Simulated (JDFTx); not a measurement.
**Single-point calculation, with input and output: H2O**

System: H2O (3 atoms in the cell).
Method: Kohn-Sham DFT of a periodic cell, RPBE, PseudoDojo-SR-PBE-0.5-standard, no spin polarisation (JDFTx 1.7.0 (patched build)).

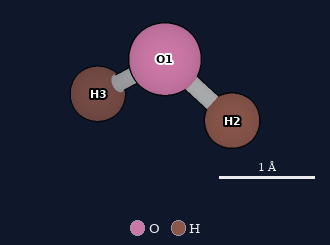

*The structure (ball-and-stick view of the molecule without its box, seen at a tilt; atoms are numbered from 1 in the order of the input). An atom can appear more than once, as a periodic image.*

Bond lengths as drawn: H–O 0.96 Å.

Input file:
```
lattice \
   18.8972612463     0.0000000000     0.0000000000 \
    0.0000000000    20.7869873709     0.0000000000 \
    0.0000000000     0.0000000000    18.8972612463
coords-type Lattice
ion O      0.4628400000     0.5292090900     0.4823100000 1
ion H      0.5397600000     0.5608636400     0.5279000000 1
ion H      0.4767300000     0.4429545500     0.4789000000 1

ion-species pseudo/O.upf
ion-species pseudo/H.upf
elec-cutoff 42
elec-ex-corr gga-x-rpbe gga-c-pbe
kpoint-folding 1 1 1
elec-n-bands 4
electronic-minimize nIterations 100 energyDiffThreshold 1e-07
core-overlap-check none
forces-output-coords Cartesian

dump-name vacuum.$VAR
dump End Ecomponents EigStats BandEigs Kpoints Forces State ElecDensity Dtot KEdensity
```

Run on 1 thread of Arm Neoverse V2, 112 GiB of memory available, shared host.

Run as:
```bash
jdftx -c 1 -i vacuum.in -o vacuum.out
```

What the program printed:
```
*************** JDFTx 1.7.0 (patched build) ***************

Input parsed successfully to the following command list (including defaults):
[... the input with its defaults ...]

---------- Setting up symmetries ----------

Found 16 point-group symmetries of the bravais lattice
Found 1 space-group symmetries with basis
Applied RMS atom displacement 0 bohrs to make symmetries exact.

---------- Initializing the Grid ----------
R =
[      18.8973            0            0  ]
[            0       20.787            0  ]
[            0            0      18.8973  ]
unit cell volume = 7423.17
G =
[   0.332492          0          0  ]
[          0   0.302265          0  ]
[          0          0   0.332492  ]
Minimum fftbox size, Smin = [  112  124  112  ]
Chosen fftbox size, S = [  112  126  112  ]

---------- Exchange Correlation functional ----------
Initialized LibXC exchange functional 'Hammer, Hansen, and Norskov'
Initialized LibXC correlation functional 'Perdew, Burke & Ernzerhof'

---------- Setting up pseudopotentials ----------
Width of ionic core gaussian charges (only for fluid interactions / plotting) set to 0

Reading pseudopotential file 'pseudo/O.upf':
  'O' pseudopotential, 'PBE' functional
  Generated using ONCVPSP code by D. R. Hamann
  6 valence electrons, 2 orbitals, 5 projectors, 936 radial grid points, with lMax = 2
    2S    l: 0   occupation:  2.0   eigenvalue: -0.880572
    2P    l: 1   occupation:  4.0   eigenvalue: -0.331869
  Core radius for overlap checks: 1.39 bohrs.

Reading pseudopotential file 'pseudo/H.upf':
  'H' pseudopotential, 'PBE' functional
  Generated using ONCVPSP code by D. R. Hamann
  1 valence electrons, 1 orbitals, 3 projectors, 1001 radial grid points, with lMax = 1
    1S    l: 0   occupation:  1.0   eigenvalue: -0.238602
  Core radius for overlap checks: 0.96 bohrs.

Initialized 2 species with 3 total atoms.

Folded 1 k-points by 1x1x1 to 1 k-points.

---------- Setting up k-points, bands, fillings ----------
No reducable k-points.
Computing the number of bands and number of electrons
Calculating initial fillings.
nElectrons:   8.000000   nBands: 4   nStates: 1

----- Setting up reduced wavefunction bases (one per k-point) -----
average nbasis = 96493.000 , ideal nbasis = 96506.645

---------- Setting up ewald sum ----------
Optimum gaussian width for ewald sums = 6.480168 bohr.
Real space sum over 1089 unit cells with max indices [  5  4  5  ]
Reciprocal space sum over 2197 terms with max indices [  6  6  6  ]

---------- Allocating electronic variables ----------
Initializing wave functions:  linear combination of atomic orbitals
O pseudo-atom occupations:   s ( 2 )  p ( 4 )
H pseudo-atom occupations:   s ( 1 )
	FillingsUpdate:  mu: -0.000000000  nElectrons: 8.000000
LCAOMinimize: Iter:   0  Etot: -16.9806223690757534  |grad|_K:  6.576e-02  alpha:  1.000e+00
	FillingsUpdate:  mu: -0.000000000  nElectrons: 8.000000
LCAOMinimize: Iter:   1  Etot: -17.0401030955713395  |grad|_K:  5.169e-03  alpha:  4.962e-01  linmin: -3.947e-01  cgtest:  6.320e-01
LCAOMinimize: Encountered beta<0, resetting CG.
	FillingsUpdate:  mu: -0.000000000  nElectrons: 8.000000
LCAOMinimize: Iter:   2  Etot: -17.0405622261438658  |grad|_K:  1.644e-03  alpha:  7.122e-01  linmin:  3.963e-02  cgtest: -1.400e-01
	FillingsUpdate:  mu: -0.000000000  nElectrons: 8.000000
LCAOMinimize: Iter:   3  Etot: -17.0406008203612629  |grad|_K:  3.139e-04  alpha:  6.207e-01  linmin: -3.072e-03  cgtest:  4.623e-01
LCAOMinimize: Encountered beta<0, resetting CG.
LCAOMinimize: None of the convergence criteria satisfied after 3 iterations.

-------- Electronic minimization -----------
ElecMinimize: Iter:   0  Etot: -17.040600820361234  |grad|_K:  8.340e-04  alpha:  1.000e+00
ElecMinimize: Iter:   1  Etot: -17.183614898164986  |grad|_K:  2.891e-04  alpha:  5.320e-01  linmin: -3.051e-02
ElecMinimize: Iter:   2  Etot: -17.205258540671807  |grad|_K:  1.674e-04  alpha:  6.622e-01  linmin: -4.749e-03
ElecMinimize: Iter:   3  Etot: -17.212221425596098  |grad|_K:  1.109e-04  alpha:  6.411e-01  linmin: -3.156e-04
ElecMinimize: Iter:   4  Etot: -17.214946873711238  |grad|_K:  5.633e-05  alpha:  5.736e-01  linmin: -5.884e-04
ElecMinimize: Iter:   5  Etot: -17.215726839019581  |grad|_K:  3.005e-05  alpha:  6.367e-01  linmin:  1.492e-03
ElecMinimize: Iter:   6  Etot: -17.215959828675089  |grad|_K:  1.777e-05  alpha:  6.692e-01  linmin:  2.516e-04
ElecMinimize: Iter:   7  Etot: -17.216047461439892  |grad|_K:  1.142e-05  alpha:  7.189e-01  linmin:  2.322e-04
ElecMinimize: Iter:   8  Etot: -17.216082973689225  |grad|_K:  6.822e-06  alpha:  7.059e-01  linmin: -1.591e-04
ElecMinimize: Iter:   9  Etot: -17.216095128400255  |grad|_K:  3.769e-06  alpha:  6.765e-01  linmin: -3.591e-05
ElecMinimize: Iter:  10  Etot: -17.216098664033822  |grad|_K:  2.009e-06  alpha:  6.450e-01  linmin: -5.451e-05
ElecMinimize: Iter:  11  Etot: -17.216099690639219  |grad|_K:  1.072e-06  alpha:  6.593e-01  linmin: -3.163e-05
ElecMinimize: Iter:  12  Etot: -17.216099976453869  |grad|_K:  5.801e-07  alpha:  6.441e-01  linmin: -3.136e-05
ElecMinimize: Iter:  13  Etot: -17.216100056421062  |grad|_K:  3.086e-07  alpha:  6.157e-01  linmin: -1.453e-06
ElecMinimize: Iter:  14  Etot: -17.216100079507985  |grad|_K:  1.843e-07  alpha:  6.282e-01  linmin:  7.118e-05
ElecMinimize: Converged (|Delta Etot|<1.000000e-07 for 2 iters).
Setting wave functions to eigenvectors of Hamiltonian
WARNING: the partial cores' own exchange and correlation, taken off the total, pulls at atoms by up to 2.3e-03 Eh/a0
   and adds -0.000 GPa to the pressure: cores overlap, or the grid is coarse for them. See exc-core.

# Ionic positions in lattice coordinates:
ion O   0.462840000000000   0.529209090000000   0.482310000000000 1
ion H   0.539760000000000   0.560863640000000   0.527900000000000 1
ion H   0.476730000000000   0.442954550000000   0.478900000000000 1

# Forces in Cartesian coordinates:
force O  -0.003305159556231   0.004809695624679  -0.002607163424992 1
force H   0.003622094847821   0.000697428903267   0.002042250201104 1
force H   0.001354941002122  -0.003993734221246   0.000264924294725 1

# Energy components:
   Eewald =        2.3375075562125507
       EH =       16.7473872705906643
     Eloc =      -41.3595958664673802
      Enl =       -2.8193312084061835
      Exc =       -4.9166272550853387
 Exc_core =        0.5314272745757065
       KE =       12.2631321490719962
-------------------------------------
     Etot =      -17.2161000795079850

IonicMinimize: Iter:   0  Etot: -17.216100079507985  |grad|_K:  2.882e-03
IonicMinimize: None of the convergence criteria satisfied after 0 iterations.

#--- Lowdin population analysis ---
# oxidation-state O -0.719
# oxidation-state H +0.423 +0.423

Dumping 'vacuum.eigStats' ...
	eMin: -0.927263 at state 0 ( [ +0.000000 +0.000000 +0.000000 ] spin 0 )
	HOMO: -0.260642 at state 0 ( [ +0.000000 +0.000000 +0.000000 ] spin 0 )
	mu  : unavailable
	LUMO: unavailable
	eMax: -0.260642 at state 0 ( [ +0.000000 +0.000000 +0.000000 ] spin 0 )
	HOMO-LUMO gap: unavailable
	Optical gap  : unavailable
Done!
```

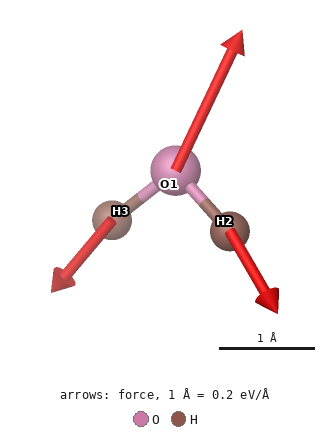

*Forces on the atoms as red arrows (ball-and-stick view of the molecule without its box, seen at a tilt; atoms are numbered from 1 in the order of the input).*

The largest act on O1 (0.33 eV/Å); H2, H3 (0.22 eV/Å). The geometry is not a stationary point of this energy.

Summary:

```tsv
quantity	value
outcome	converged
electrons treated	8
free energy	−468.4739 eV
largest force (length of the vector)	0.329 eV/Å
wall time	35 s
peak memory	0.31 GiB
```

Notes:

Notes on the run: WARNING: the partial cores' own exchange and correlation, taken off the total, pulls at atoms by up to 2.3e-03 Eh/a0. Points of doubt noted for this run: forces on coarse density grid.
